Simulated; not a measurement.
**What a change does: single-point calculation on SO2F2**

System: SO2F2, SMILES O=S(=O)(F)F.
Method of run A: RKS PBE-D4/def2-TZVPP.

The geometry comes from this level: PBE0-D4/def2-TZVP. Text and figures count atoms from 1; the logs count them from 0 in places.

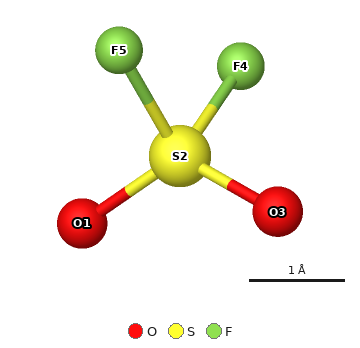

**Figure 1.** The structure as given in the input (ball-and-stick view, seen at a tilt; atoms are numbered from 1 in the order of the input).

**Input file, run A**
```yaml
crystal:
  periodic: [false, false, false]
  atoms:
    - {symbol: O, position_ang: [-0.388173, -0.151073, 1.421719]}
    - {symbol: S, position_ang: [0.070873, -0.096864, 0.095874]}
    - {symbol: O, position_ang: [1.129589, -0.862245, -0.418749]}
    - {symbol: F, position_ang: [-1.140880, -0.267578, -0.837449]}
    - {symbol: F, position_ang: [0.328593, 1.377759, -0.261405]}
basis:
  gaussian: {orbitals: def2-TZVPP}
hamiltonian: {xc: pbe, dispersion: d4}
output: {forces: true, orbitals: {seedname: orbitals}}
```

Hardware: 2 CPU threads, shared host.

**Output (run A)**
```
Functional definition: PBE
  parameter kappa = 0.804
  parameter beta = 0.06672455060314922
  exchange = pbe_x(kappa = kappa, mu = beta*pi^2/3)
  correlation = pbe_c(beta = beta)
898 factors; their error is unknown
mean field evaluation 1: about -20342.7240 eV, gradient 8.8e1 eV
mean field evaluation 2: about -20284.1363 eV, gradient 2.0e2 eV
mean field evaluation 4: about -20353.6289 eV, gradient 1.6e1 eV
mean field evaluation 8: about -20353.9747 eV, gradient 1.3e-1 eV
mean field evaluation 16: about -20353.9747 eV, gradient 2.1e-5 eV
mean field -20353.97474089 eV, -747.9947753080 hartree, gradient 1.7e-5 eV, S^2 0.000000; 0 other end points of the search recorded, 0 dependent functions left out
the calculation of the forces begins
reference -20353.97476119 eV, -747.9947760543 hartree; 25, 25 occupied and 141, 141 virtual orbitals, 898 factors
Total energy: -20354.07595356 eV, -747.9984948050 hartree
Atom 0 at    -0.388173    -0.151073     1.421719 Å, force    -0.507068    -0.062336     1.471564 eV/Å
Atom 1 at     0.070873    -0.096864     0.095874 Å, force     0.082725    -0.113063     0.111908 eV/Å
Atom 2 at     1.129589    -0.862245    -0.418749 Å, force     1.174944    -0.850472    -0.568074 eV/Å
Atom 3 at    -1.140880    -0.267578    -0.837449 Å, force    -0.980578    -0.164780    -0.744972 eV/Å
Atom 4 at     0.328593     1.377759    -0.261405 Å, force     0.229977     1.190651    -0.270426 eV/Å
Dipole moment:    -0.106783     0.145944    -0.144454 e Å
```

The input of run B differs as follows (lines with − go, lines with + come):
```diff
-hamiltonian: {xc: pbe, dispersion: d4}
+hamiltonian: {xc: r2scan, dispersion: d4}
```

Predict how the results change.

The total energies belong to different models, so their difference says nothing on which is more stable or more accurate. The largest force goes from 1.558 to 0.514 eV/Å. The HOMO goes from −8.80 to −9.23 eV. The LUMO goes from −0.93 to −0.50 eV.

**Output (run B)**
```
Functional definition: r2SCAN
  parameter k0 = 0.174
  parameter k1 = 0.065
  parameter a1 = 4.9479
  exchange = r2scan_x(k0 = k0, k1 = k1, a1 = a1)
  correlation = r2scan_c
898 factors; their error is unknown
mean field evaluation 1: about -20353.1463 eV, gradient 8.2e1 eV
mean field evaluation 2: about -20315.2320 eV, gradient 1.7e2 eV
mean field evaluation 4: about -20362.7443 eV, gradient 1.1e1 eV
mean field evaluation 8: about -20362.8982 eV, gradient 1.8e-1 eV
mean field evaluation 16: about -20362.8982 eV, gradient 1.0e-5 eV
mean field -20362.89823789 eV, -748.3227077743 hartree, gradient 5.2e-6 eV, S^2 0.000000; 0 other end points of the search recorded, 0 dependent functions left out
the calculation of the forces begins
reference -20362.89824269 eV, -748.3227079507 hartree; 25, 25 occupied and 141, 141 virtual orbitals, 898 factors
Total energy: -20362.92104619 eV, -748.3235459637 hartree
Atom 0 at    -0.388173    -0.151073     1.421719 Å, force    -0.179955    -0.007927     0.481702 eV/Å
Atom 1 at     0.070873    -0.096864     0.095874 Å, force     0.084307    -0.115225     0.114049 eV/Å
Atom 2 at     1.129589    -0.862245    -0.418749 Å, force     0.385370    -0.272820    -0.203821 eV/Å
Atom 3 at    -1.140880    -0.267578    -0.837449 Å, force    -0.361279    -0.044333    -0.280803 eV/Å
Atom 4 at     0.328593     1.377759    -0.261405 Å, force     0.071557     0.440305    -0.111127 eV/Å
Dipole moment:    -0.109574     0.149758    -0.148229 e Å
```

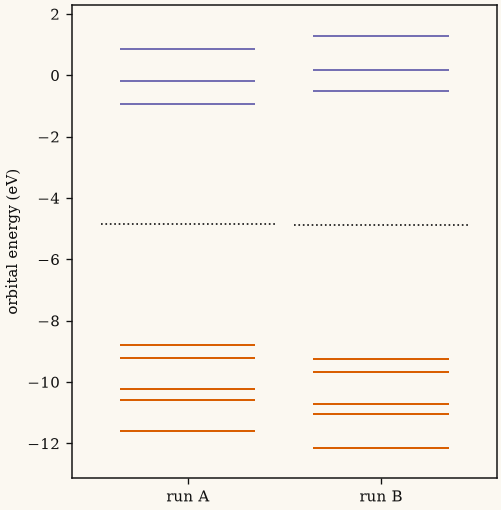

**Figure 2.** The five highest filled and three lowest empty orbital energies of the two runs; the dotted lines part filled from empty levels. The HOMO–LUMO gap is 7.88 eV in run A and 8.74 eV in run B.

**The two runs side by side**

| quantity | run A | run B |
| --- | --- | --- |
| outcome | converged | converged |
| total energy (hartree) | −747.998495 | −748.323546 |
| HOMO (eV) | −8.80 | −9.23 |
| LUMO (eV) | −0.93 | −0.50 |
| dipole moment (D) | 1.11 | 1.14 |
| largest force (eV/Å) | 1.558 | 0.514 |
| basis functions | 166 | 166 |
| wall time (shared host) | 1.4 s | 2.5 s |
